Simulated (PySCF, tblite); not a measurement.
# C4H4O2: Lewis adducts, NMR shifts, part 3 of 4

tblite 0.8.0 and PySCF 2.14.0. Atoms count from 0. The steps go on from the part before.

## (18) Geometry optimisation at PBE0-D3(BJ)/ma-def2-SVP

This step treats C₄H₅O₃−, `C#CCC([O-])(O)O`.

Job settings and geometry (Å):

```
{"job": {"xc": "PBE0", "basis": "ma-def2-SVP", "d3": "d3bj", "grid": 1, "kind": "geom"}, "charge": -1, "multiplicity": 1}
C     -1.645796     1.251640    -0.589909
C     -1.120849     0.409844     0.084807
C     -0.490256    -0.593467     0.889841
C      1.061544    -0.710991     0.596699
O      1.436403    -1.076121    -0.552288
O      1.608018     0.588994     1.004223
H     -2.075647     1.994119    -1.194907
H     -0.586022    -0.354851     1.950203
H     -0.922163    -1.575818     0.686931
H      2.285128     0.765748     0.342923
O      1.490598    -1.637102     1.667316
H      2.262167    -2.074602     1.291902
```

Standard output:

```text
step   0  E = -380.39626239  max force = 0.017751
step   1  E = -380.39941558  max force = 0.005207
step   2  E = -380.39955728  max force = 0.001493
step   3  E = -380.39960928  max force = 0.001023
step   4  E = -380.39962726  max force = 0.000592
step   5  E = -380.39963912  max force = 0.000627
step   6  E = -380.39964143  max force = 0.000363
optimisation converged
```

Run time: 51 s. Hardware: 1 thread of Arm Neoverse V1, shared host; peak memory 0.58 GiB.

Step by step:

| step | energy from step 0 (eV) | largest force component (eV/Å) |
| --- | --- | --- |
| 0 | 0.0000 | 0.9128 |
| 1 | -0.0858 | 0.2678 |
| 2 | -0.0897 | 0.0768 |
| 3 | -0.0911 | 0.0526 |
| 4 | -0.0916 | 0.0304 |
| 5 | -0.0919 | 0.0322 |
| 6 | -0.0919 | 0.0187 |

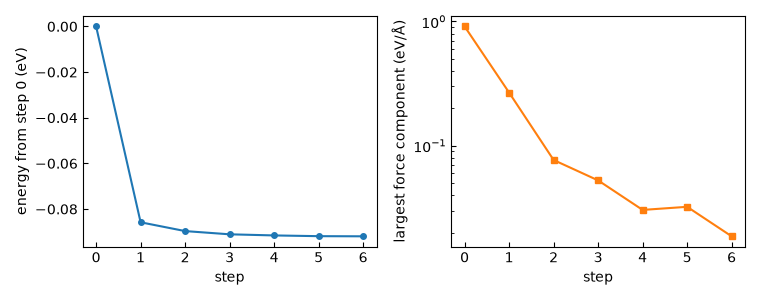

Energy and largest force along the relaxation.

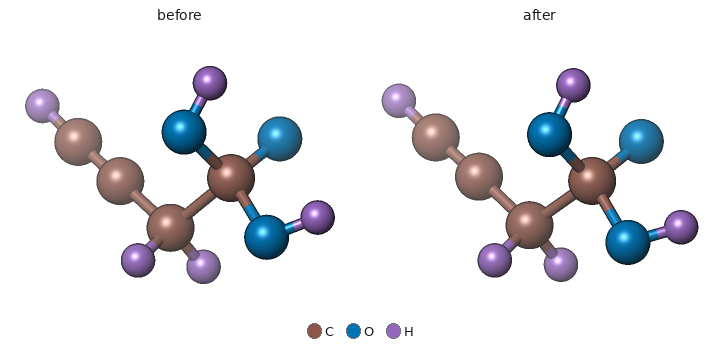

Before and after, at one scale.

Close pairs (by a distance rule), those that changed most:

| bond | before (Å) | after (Å) | change (Å) |
| --- | --- | --- | --- |
| C0–H6 | 1.050 | 1.073 | +0.023 |
| C3–O4 | 1.263 | 1.285 | +0.022 |
| C3–O10 | 1.479 | 1.459 | -0.021 |
| C1–C2 | 1.433 | 1.451 | +0.019 |
| C0–C1 | 1.200 | 1.216 | +0.016 |
| C3–O5 | 1.468 | 1.453 | -0.015 |
| C2–C3 | 1.584 | 1.571 | -0.013 |
| C2–H7 | 1.091 | 1.103 | +0.012 |

The next job starts from the end point, and lists it.

| at the end point | value |
| --- | --- |
| point group (found at 0.08 Å tolerance) | C1 |
| rotational constants (GHz, main isotopes) | 5.197, 1.753, 1.696 |

## (19) Harmonic vibrations (C4H5O3−): PBE0-D3(BJ)/ma-def2-SVP

Job settings and geometry (Å):

```
{"job": {"xc": "PBE0", "basis": "ma-def2-SVP", "d3": "d3bj", "grid": 2, "kind": "hessian"}, "charge": -1, "multiplicity": 1}
C     -1.602494     1.347891    -0.600986
C     -1.062002     0.491327     0.072107
C     -0.448213    -0.537158     0.891386
C      1.092892    -0.735889     0.661797
O      1.455928    -1.109618    -0.512495
O      1.708179     0.516501     1.067509
H     -2.042844     2.109691    -1.214743
H     -0.621106    -0.305137     1.955460
H     -0.920739    -1.508915     0.678289
H      2.257356     0.691384     0.294979
O      1.443159    -1.706916     1.692274
H      2.041310    -2.270665     1.187596
```

Standard output:

```text
coarse grid: 10704 points
cycle   1  E = -380.0577658187  dE =  9.716e-01  |g| = 1.142e+00  |ddm| = 4.739e+00
cycle   2  E = -378.1582902305  dE =  1.899e+00  |g| = 2.602e+00  |ddm| = 1.151e+03
cycle   3  E = -380.2038561382  dE = -2.046e+00  |g| = 7.142e-01  |ddm| = 1.150e+03
cycle   4  E = -380.3191206896  dE = -1.153e-01  |g| = 1.669e-01  |ddm| = 1.086e+00
cycle   5  E = -380.3215293686  dE = -2.409e-03  |g| = 1.430e-01  |ddm| = 6.298e-01
cycle   6  E = -380.3261629765  dE = -4.634e-03  |g| = 4.922e-02  |ddm| = 2.349e-01
cycle   7  E = -380.3266858491  dE = -5.229e-04  |g| = 1.730e-02  |ddm| = 7.902e-02
cycle   8  E = -380.3267466198  dE = -6.077e-05  |g| = 3.246e-03  |ddm| = 3.678e-02
cycle   9  E = -380.3267489252  dE = -2.305e-06  |g| = 7.187e-04  |ddm| = 9.237e-03
final grid: 105320 points
cycle  10  E = -380.3996006699  dE = -2.221e-05  |g| = 1.184e-02  |ddm| = 1.007e-01
cycle  11  E = -380.3995695256  dE =  3.114e-05  |g| = 1.751e-02  |ddm| = 4.847e-02
cycle  12  E = -380.3996275241  dE = -5.800e-05  |g| = 1.755e-03  |ddm| = 3.082e-02
cycle  13  E = -380.3996282068  dE = -6.826e-07  |g| = 4.068e-04  |ddm| = 2.663e-03
cycle  14  E = -380.3996282408  dE = -3.403e-08  |g| = 1.669e-04  |ddm| = 9.189e-04
cycle  15  E = -380.3996282473  dE = -6.463e-09  |g| = 7.077e-05  |ddm| = 4.613e-04
cycle  16  E = -380.3996282483  dE = -1.017e-09  |g| = 1.250e-05  |ddm| = 1.259e-04
cycle  17  E = -380.3996282483  dE = -3.547e-11  |g| = 2.677e-06  |ddm| = 3.634e-05
converged SCF energy = -380.3996282483

mode    cm-1
  1      90.0
  2     136.2
  3     208.6
  4     316.1
  5     343.9
  6     362.5
  7     378.1
  8     433.6
  9     496.6
 10     548.4
 11     617.4
 12     625.3
 13     638.8
 14     778.2
 15     871.3
 16     926.1
 17     993.9
 18    1026.9
 19    1159.9
 20    1200.5
 21    1228.5
 22    1265.2
 23    1414.3
 24    1499.6
 25    2211.6
 26    3063.9
 27    3127.4
 28    3487.9
 29    3859.4
 30    3872.6
ZPE 222.401  H(298)-E 245.156  G(298)-E 140.191 kJ/mol  S 352.05 J/(mol K)
```

Run time: 6.1 min. Hardware: 1 thread of Arm Neoverse V1, shared host; peak memory 2.1 GiB.

Zero-point energy 222.40 kJ/mol (xTB gave 211.22).

## (20) Single point (C4H5O3−): wB97X-D3(BJ)/ma-def2-TZVP

Geometry: PBE0-D3(BJ)/ma-def2-SVP.

Settings changed since step 19:

```diff
@@ -1,2 +1,2 @@
-{"job": {"xc": "PBE0", "basis": "ma-def2-SVP", "d3": "d3bj", "grid": 2, "kind": "hessian"}, "charge": -1, "multiplicity": 1}
+{"job": {"kind": "sp", "xc": "wB97X", "basis": "ma-def2-TZVP", "d3": "d3bj", "grid": 2}, "charge": -1, "multiplicity": 1}
 C     -1.602494     1.347891    -0.600986
```

Standard output:

```text
coarse grid: 10704 points
cycle   1  E = -381.0580011619  dE =  1.130e+00  |g| = 1.227e+00  |ddm| = 3.044e+00
cycle   2  E = -381.0291691378  dE =  2.883e-02  |g| = 1.391e+00  |ddm| = 3.837e+00
cycle   3  E = -381.3439894951  dE = -3.148e-01  |g| = 1.143e-01  |ddm| = 2.327e+00
cycle   4  E = -381.3456631262  dE = -1.674e-03  |g| = 7.026e-02  |ddm| = 3.110e-01
cycle   5  E = -381.3465241921  dE = -8.611e-04  |g| = 1.269e-02  |ddm| = 1.009e-01
cycle   6  E = -381.3465614846  dE = -3.729e-05  |g| = 2.667e-03  |ddm| = 3.912e-02
cycle   7  E = -381.3465640670  dE = -2.582e-06  |g| = 8.461e-04  |ddm| = 1.285e-02
final grid: 105320 points
cycle   8  E = -381.3434106478  dE = -5.844e-05  |g| = 6.420e-03  |ddm| = 1.392e-01
cycle   9  E = -381.3434108361  dE = -1.883e-07  |g| = 6.339e-03  |ddm| = 1.279e-02
cycle  10  E = -381.3434170435  dE = -6.207e-06  |g| = 4.256e-04  |ddm| = 6.180e-03
cycle  11  E = -381.3434170877  dE = -4.416e-08  |g| = 2.254e-04  |ddm| = 1.302e-03
cycle  12  E = -381.3434170982  dE = -1.052e-08  |g| = 8.024e-05  |ddm| = 4.333e-04
cycle  13  E = -381.3434171000  dE = -1.849e-09  |g| = 2.282e-05  |ddm| = 3.135e-04
converged SCF energy = -381.3434171000
```

It took 17 s on 1 thread of Arm Neoverse V1, shared host; peak memory 1.1 GiB.

## (21) Single point (HO−): wB97X-D3(BJ)/ma-def2-TZVP

Geometry: PBE0-D3(BJ)/ma-def2-SVP.

Job settings and geometry (Å):

```
{"job": {"kind": "sp", "xc": "wB97X", "basis": "ma-def2-TZVP", "d3": "d3bj", "grid": 2}, "charge": -1, "multiplicity": 1}
O     -0.080164    -0.301277     0.352455
H      0.085667     0.303806    -0.380751
```

Standard output:

```text
coarse grid: 1712 points
cycle   1  E = -75.6275550908  dE = -7.854e-02  |g| = 9.834e-01  |ddm| = 7.717e-01
cycle   2  E = -75.1844082400  dE =  4.431e-01  |g| = 1.777e+00  |ddm| = 1.654e+00
cycle   3  E = -75.8388171296  dE = -6.544e-01  |g| = 5.755e-02  |ddm| = 1.102e+00
cycle   4  E = -75.8397654251  dE = -9.483e-04  |g| = 1.972e-02  |ddm| = 5.879e-02
cycle   5  E = -75.8398143543  dE = -4.893e-05  |g| = 6.937e-03  |ddm| = 1.164e-02
cycle   6  E = -75.8398221855  dE = -7.831e-06  |g| = 9.823e-04  |ddm| = 4.858e-03
final grid: 16584 points
cycle   7  E = -75.8421013142  dE = -6.279e-06  |g| = 4.607e-03  |ddm| = 5.796e-03
cycle   8  E = -75.8420977811  dE =  3.533e-06  |g| = 6.445e-03  |ddm| = 5.022e-03
cycle   9  E = -75.8421047482  dE = -6.967e-06  |g| = 1.192e-04  |ddm| = 2.889e-03
cycle  10  E = -75.8421047527  dE = -4.551e-09  |g| = 2.337e-05  |ddm| = 1.356e-04
converged SCF energy = -75.8421047527
```

It took 0.17 s on 1 thread of Arm Neoverse V1, shared host.

## (22) Single point (C₄H₅O₃−): wB97X-D3(BJ)/ma-def2-TZVP in dimethylsulfoxide

Geometry: PBE0-D3(BJ)/ma-def2-SVP.

Job settings and geometry (Å):

```
{"job": {"kind": "sp", "xc": "wB97X", "basis": "ma-def2-TZVP", "d3": "d3bj", "grid": 2, "solvent": "dimethylsulfoxide"}, "charge": -1, "multiplicity": 1}
C     -1.602494     1.347891    -0.600986
C     -1.062002     0.491327     0.072107
C     -0.448213    -0.537158     0.891386
C      1.092892    -0.735889     0.661797
O      1.455928    -1.109618    -0.512495
O      1.708179     0.516501     1.067509
H     -2.042844     2.109691    -1.214743
H     -0.621106    -0.305137     1.955460
H     -0.920739    -1.508915     0.678289
H      2.257356     0.691384     0.294979
O      1.443159    -1.706916     1.692274
H      2.041310    -2.270665     1.187596
```

Standard output:

```text
final grid: 105320 points
cycle   1  E = -381.4452892452  dE = -3.484e-03  |g| = 4.988e-02  |ddm| = 1.041e+00
cycle   2  E = -381.4455310482  dE = -2.418e-04  |g| = 4.731e-02  |ddm| = 2.975e-01
cycle   3  E = -381.4460238234  dE = -4.928e-04  |g| = 8.240e-03  |ddm| = 5.902e-02
cycle   4  E = -381.4460508525  dE = -2.703e-05  |g| = 3.430e-03  |ddm| = 5.313e-02
cycle   5  E = -381.4460552430  dE = -4.391e-06  |g| = 9.661e-04  |ddm| = 2.055e-02
cycle   6  E = -381.4460555161  dE = -2.730e-07  |g| = 2.982e-04  |ddm| = 3.103e-03
cycle   7  E = -381.4460555562  dE = -4.017e-08  |g| = 1.170e-04  |ddm| = 1.960e-03
cycle   8  E = -381.4460555631  dE = -6.911e-09  |g| = 4.403e-05  |ddm| = 8.993e-04
converged SCF energy = -381.4460555631
```

Run time: 15 s. Hardware: 1 thread of Arm Neoverse V1, shared host; peak memory 1.4 GiB.

## (23) Single point (HO−): wB97X-D3(BJ)/ma-def2-TZVP in dimethylsulfoxide

Geometry: PBE0-D3(BJ)/ma-def2-SVP.

Job settings and geometry (Å):

```
{"job": {"kind": "sp", "xc": "wB97X", "basis": "ma-def2-TZVP", "d3": "d3bj", "grid": 2, "solvent": "dimethylsulfoxide"}, "charge": -1, "multiplicity": 1}
O     -0.080164    -0.301277     0.352455
H      0.085667     0.303806    -0.380751
```

Standard output:

```text
final grid: 16584 points
cycle   1  E = -75.9754744384  dE = -2.857e-03  |g| = 6.426e-02  |ddm| = 1.897e-01
cycle   2  E = -75.9752852457  dE =  1.892e-04  |g| = 7.818e-02  |ddm| = 6.836e-02
cycle   3  E = -75.9763222672  dE = -1.037e-03  |g| = 6.183e-03  |ddm| = 3.562e-02
cycle   4  E = -75.9763410588  dE = -1.879e-05  |g| = 6.580e-04  |ddm| = 1.534e-02
cycle   5  E = -75.9763414309  dE = -3.720e-07  |g| = 2.043e-04  |ddm| = 1.540e-03
cycle   6  E = -75.9763414770  dE = -4.612e-08  |g| = 2.864e-05  |ddm| = 6.953e-04
cycle   7  E = -75.9763414777  dE = -7.339e-10  |g| = 5.140e-06  |ddm| = 9.343e-05
converged SCF energy = -75.9763414777
```

It took 0.18 s on 1 thread of Arm Neoverse V1, shared host.

## (24) Lewis adducts: wB97X-D3(BJ)/ma-def2-TZVP

This step combines the energies above: geometries from PBE0-D3(BJ)/ma-def2-SVP, zero-point and thermal terms from PBE0-D3(BJ)/ma-def2-SVP.

Job settings and geometry (Å):

```
{"job": {"kind": "la", "atoms": [3], "partners": ["H-", "OH-"], "geom": {"xc": "PBE0", "basis": "ma-def2-SVP", "d3": "d3bj", "grid": 1}, "hess": 1, "level": {"xc": "wB97X", "basis": "ma-def2-TZVP", "d3": "d3bj", "solvents": ["dimethylsulfoxide"]}}, "charge": 0, "multiplicity": 1}
C     -1.833083     1.327058    -0.419989
C     -1.169183     0.472206     0.121510
C     -0.370224    -0.566583     0.756594
C      1.044116    -0.613743     0.208295
O      1.453552    -1.446459    -0.553690
O      1.794042     0.387803     0.677849
H     -2.425909     2.083712    -0.900511
H     -0.324531    -0.390096     1.843645
H     -0.821989    -1.553724     0.582212
H      2.669455     0.313502     0.268719
```

Output (the driver's rows laid out field by field):

```text
Lewis adducts, wB97X-D3(BJ)/ma-def2-TZVP // PBE0-D3(BJ)/ma-def2-SVP

row 1
  formula                 C4H5O2
  charge                  -1
  multiplicity            1
  smiles                  C#CC[C@H]([O-])O
  kept                    yes
  pieces                  1
  point_group             C1
  partner                 H-
  start_atom              3
  bound_to                3 C 1.132
  nearest                 3 C 1.132
  parent_bonds_kept       yes
  electronic              187.5
  enthalpy                172.56
  free_energy             141.5
  solution                dimethylsulfoxide 75.38
  partner_charge          0.022

row 2
  formula                 C4H5O3
  charge                  -1
  multiplicity            1
  smiles                  C#CCC([O-])(O)O
  kept                    yes
  pieces                  1
  point_group             C1
  partner                 OH-
  start_atom              3
  bound_to                3 C 1.459
  nearest                 3 C 1.459
  parent_bonds_kept       yes
  electronic              164.48
  enthalpy                159.49
  free_energy             115.72
  solution                dimethylsulfoxide 39.64
  partner_charge          -0.329
```

It took 16 min on 1 thread of Arm Neoverse V1, shared host.

Some single points behind these values are not shown above.

Energy given off on binding (kJ/mol, gas phase, 298 K for the thermal columns):

| partner | nearest atom | electronic | enthalpy | free energy |
| --- | --- | --- | --- | --- |
| H- | C3, 1.13 Å | 187.5 | 172.6 | 141.5 |
| OH- | C3, 1.46 Å | 164.5 | 159.5 | 115.7 |

Enthalpies in a continuum (kJ/mol, same sign): dimethylsulfoxide: H- 75.4, OH- 39.6.

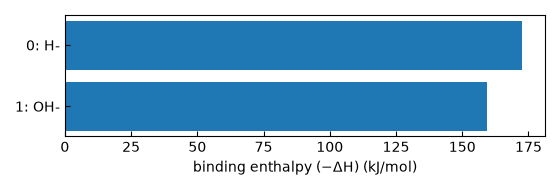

Energy given off on binding, as enthalpies.

## (25) NMR shifts: GIAO PBE0/pcSseg-1

Job settings and geometry (Å):

```
{"job": {"kind": "nmr", "xc": "PBE0", "basis": "pcSseg-1", "pop": false}, "charge": 0, "multiplicity": 1}
C     -1.833083     1.327058    -0.419989
C     -1.169183     0.472206     0.121510
C     -0.370224    -0.566583     0.756594
C      1.044116    -0.613743     0.208295
O      1.453552    -1.446459    -0.553690
O      1.794042     0.387803     0.677849
H     -2.425909     2.083712    -0.900511
H     -0.324531    -0.390096     1.843645
H     -0.821989    -1.553724     0.582212
H      2.669455     0.313502     0.268719
```

Method: GIAO PBE0/pcSseg-1 NMR shielding, non-relativistic, gas phase.

Standard output:

```text
coarse grid: 9000 points
cycle   1  E = -304.6243389929  dE =  1.027e+00  |g| = 9.350e-01  |ddm| = 3.031e+00
cycle   2  E = -304.2912537559  dE =  3.331e-01  |g| = 1.643e+00  |ddm| = 1.662e+00
cycle   3  E = -304.7728495916  dE = -4.816e-01  |g| = 2.972e-01  |ddm| = 1.164e+00
cycle   4  E = -304.7889255368  dE = -1.608e-02  |g| = 8.867e-02  |ddm| = 2.295e-01
cycle   5  E = -304.7901934845  dE = -1.268e-03  |g| = 2.890e-02  |ddm| = 6.043e-02
cycle   6  E = -304.7903454961  dE = -1.520e-04  |g| = 1.377e-02  |ddm| = 2.587e-02
cycle   7  E = -304.7903902796  dE = -4.478e-05  |g| = 2.898e-03  |ddm| = 9.976e-03
cycle   8  E = -304.7903920347  dE = -1.755e-06  |g| = 4.222e-04  |ddm| = 2.133e-03
final grid: 88736 points
cycle   9  E = -304.8473914769  dE = -1.460e-05  |g| = 1.069e-02  |ddm| = 3.150e-02
cycle  10  E = -304.8473538413  dE =  3.764e-05  |g| = 1.796e-02  |ddm| = 1.699e-02
cycle  11  E = -304.8474111000  dE = -5.726e-05  |g| = 2.621e-03  |ddm| = 1.105e-02
cycle  12  E = -304.8474124536  dE = -1.354e-06  |g| = 3.874e-04  |ddm| = 1.711e-03
cycle  13  E = -304.8474124807  dE = -2.709e-08  |g| = 1.530e-04  |ddm| = 3.316e-04
cycle  14  E = -304.8474124847  dE = -4.076e-09  |g| = 8.768e-05  |ddm| = 1.435e-04
cycle  15  E = -304.8474124865  dE = -1.730e-09  |g| = 8.340e-06  |ddm| = 5.995e-05
cycle  16  E = -304.8474124865  dE = -1.501e-11  |g| = 2.305e-06  |ddm| = 7.505e-06
converged SCF energy = -304.8474124865

GIAO shielding tensors (ppm)
atom      isotropic    diamagn.    paramagn.     s11        s22        s33       span
  0 C      105.990     257.357    -151.367     32.870     34.736    250.363    217.493
  1 C      105.654     263.197    -157.542      9.282     13.153    294.527    285.245
  2 C      157.951     245.661     -87.709    143.160    153.678    177.016     33.856
  3 C       14.091     249.401    -235.311    -89.948     55.294     76.927    166.876
  4 O     -119.100     400.507    -519.606   -358.385   -237.395    238.480    596.865
  5 O      120.767     391.749    -270.982    -31.923    145.409    248.816    280.739
  6 H       29.155      32.578      -3.423     24.245     24.357     38.861     14.616
  7 H       28.108      26.359       1.749     24.928     26.807     32.589      7.661
  8 H       28.324      27.039       1.285     24.260     27.355     33.356      9.096
  9 H       25.601      30.173      -4.572     20.383     22.941     33.480     13.097
```

Run time: 6.6 s. Hardware: 1 thread of Arm Neoverse V1, shared host; peak memory 0.59 GiB.

No reference compound was run at this level, so shieldings alone are listed. Atoms listed in one row are averaged.

| atoms | environment | σ (ppm) |
| --- | --- | --- |
| C3 | carboxylic acid carbon | 14.1 |
| C1 | alkyne carbon | 105.7 |
| C0 | terminal alkyne carbon | 106.0 |
| C2 | sp3 CH2 α to a carbonyl | 158.0 |
| H9 | hydrogen on an acid hydroxyl oxygen | 25.60 |
| H7, H8 | hydrogen on an sp3 CH2 α to a carbonyl | 28.22 |
| H6 | hydrogen on a terminal alkyne carbon | 29.15 |
| O4 | carbonyl oxygen | -119.1 |
| O5 | acid hydroxyl oxygen | 120.8 |

## (26) NMR shifts (C₄H₅O₂−): GIAO PBE0/pcSseg-1

Job settings and geometry (Å):

```
{"job": {"kind": "nmr", "xc": "PBE0", "basis": "pcSseg-1", "pop": false}, "charge": -1, "multiplicity": 1}
C     -1.844130     1.661567     0.072922
C     -1.132930     0.727966     0.399981
C     -0.295681    -0.402117     0.748970
C      0.886436    -0.758096    -0.243669
O      1.525014    -1.828183     0.112768
O      1.756353     0.428839    -0.269102
H     -2.440495     2.499762    -0.232102
H      0.176813    -0.245725     1.733027
H     -0.915949    -1.311156     0.817180
H      2.569026     0.017894     0.052399
H      0.424179    -0.772198    -1.277275
```

Method: GIAO PBE0/pcSseg-1 NMR shielding, non-relativistic, gas phase.

Standard output:

```text
coarse grid: 9616 points
cycle   1  E = -305.1492860545  dE =  7.779e-01  |g| = 1.083e+00  |ddm| = 3.114e+00
cycle   2  E = -304.0303620907  dE =  1.119e+00  |g| = 2.383e+00  |ddm| = 2.100e+01
cycle   3  E = -305.3200721930  dE = -1.290e+00  |g| = 5.098e-01  |ddm| = 2.066e+01
cycle   4  E = -305.3746958995  dE = -5.462e-02  |g| = 1.954e-01  |ddm| = 8.729e-01
cycle   5  E = -305.3802301717  dE = -5.534e-03  |g| = 7.359e-02  |ddm| = 1.963e-01
cycle   6  E = -305.3812608441  dE = -1.031e-03  |g| = 3.469e-02  |ddm| = 9.268e-02
cycle   7  E = -305.3815442966  dE = -2.835e-04  |g| = 1.200e-02  |ddm| = 3.052e-02
cycle   8  E = -305.3815746566  dE = -3.036e-05  |g| = 1.545e-03  |ddm| = 1.550e-02
cycle   9  E = -305.3815751520  dE = -4.954e-07  |g| = 6.594e-04  |ddm| = 2.396e-03
final grid: 94112 points
cycle  10  E = -305.4401514952  dE = -1.692e-05  |g| = 1.126e-02  |ddm| = 3.214e-02
cycle  11  E = -305.4401186837  dE =  3.281e-05  |g| = 1.745e-02  |ddm| = 3.330e-02
cycle  12  E = -305.4401742815  dE = -5.560e-05  |g| = 2.070e-03  |ddm| = 2.409e-02
cycle  13  E = -305.4401751871  dE = -9.057e-07  |g| = 4.156e-04  |ddm| = 2.368e-03
cycle  14  E = -305.4401752194  dE = -3.230e-08  |g| = 1.824e-04  |ddm| = 4.760e-04
cycle  15  E = -305.4401752268  dE = -7.372e-09  |g| = 7.107e-05  |ddm| = 2.161e-04
cycle  16  E = -305.4401752278  dE = -1.001e-09  |g| = 1.359e-05  |ddm| = 8.930e-05
cycle  17  E = -305.4401752278  dE = -4.286e-11  |g| = 2.390e-06  |ddm| = 2.263e-05
converged SCF energy = -305.4401752278

GIAO shielding tensors (ppm)
atom      isotropic    diamagn.    paramagn.     s11        s22        s33       span
  0 C      119.344     258.760    -139.416     54.055     60.906    243.070    189.014
  1 C       85.653     263.512    -177.859    -16.474    -13.462    286.895    303.369
  2 C      143.509     247.882    -104.373    121.856    135.054    173.617     51.760
  3 C       79.215     233.442    -154.227     51.723     66.253    119.670     67.947
  4 O      133.130     398.726    -265.596     43.602    105.263    250.526    206.924
  5 O      168.332     389.719    -221.387      7.820    200.173    297.001    289.181
  6 H       29.914      33.964      -4.050     25.222     25.342     39.177     13.955
  7 H       29.952      29.394       0.558     27.696     29.836     32.323      4.627
  8 H       29.533      29.688      -0.155     25.032     30.539     33.028      7.996
  9 H       32.252      32.960      -0.708     27.972     30.290     38.494     10.522
 10 H       24.727      27.911      -3.184     22.839     22.867     28.473      5.634
```

It took 7.8 s on 1 thread of Arm Neoverse V1, shared host; peak memory 0.69 GiB.

No reference compound was run at this level, so shieldings alone are listed.

| atoms | environment | σ (ppm) |
| --- | --- | --- |
| C3 | carbon bonded to C, 2 O, H | 79.2 |
| C1 | carbon bonded to 2 C | 85.7 |
| C0 | carbon bonded to C, H | 119.3 |
| C2 | carbon bonded to 2 C, 2 H | 143.5 |
| H10 | hydrogen on a carbon bonded to C, 2 O | 24.73 |
| H8 | hydrogen on a carbon bonded to 2 C | 29.53 |
| H6 | hydrogen on a carbon bonded to C | 29.91 |
| H7 | hydrogen on a carbon bonded to 2 C | 29.95 |
| H9 | hydrogen on an oxygen bonded to C | 32.25 |
| O4 | oxygen bonded to C | 133.1 |
| O5 | oxygen bonded to C, H | 168.3 |

(Part 3 of 4 ends here.)
